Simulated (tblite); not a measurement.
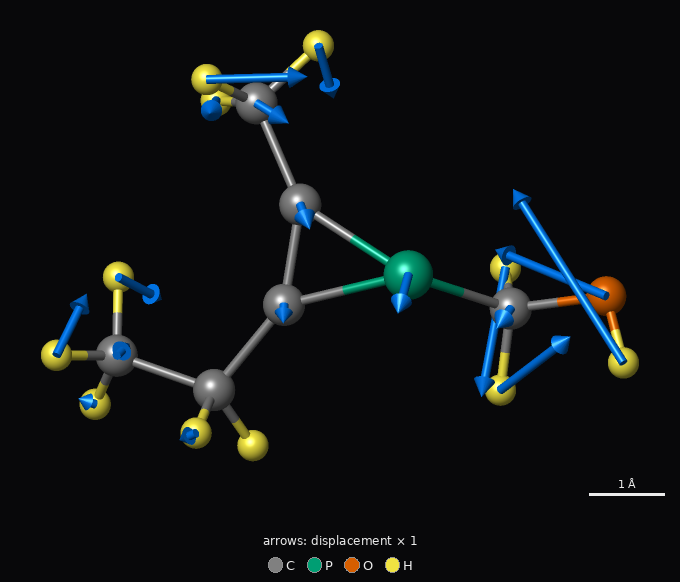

This is a relaxation of C6H11OP. The starting structure is drawn; blue arrows show the displacements, at their true length. The two geometries are superimposed by the best rigid fit.

Style: ball-and-stick. Shown face on.

All numbers below come from GFN2-xTB geometry optimisation, gas phase (tblite 0.8.0). 

> What happened in the run?

An H atom moves most after the best rigid fit: 2.95 Å. Largest moves by element: H 2.95 Å, O 1.98 Å, P 0.74 Å, C 0.57 Å. Among the contacts that change: C–P 1.865 → 1.912 Å, C–C 1.354 → 1.309 Å, C–C 1.483 → 1.526 Å, C–H 1.133 → 1.094 Å. Bond angles that change, for instance: C–P–C 118.5° → 99.2°, C–P–C 112.4° → 99.8°, H–C–H 103.8° → 108.4°. Among other motions, torsion angles change about C–P by about 115°, C–C by about 65°, C–C by about 40°. After 267 geometry steps the energy has fallen by 0.848 eV. The run took 2 s on 1 thread of Arm Neoverse V1, on a shared host.
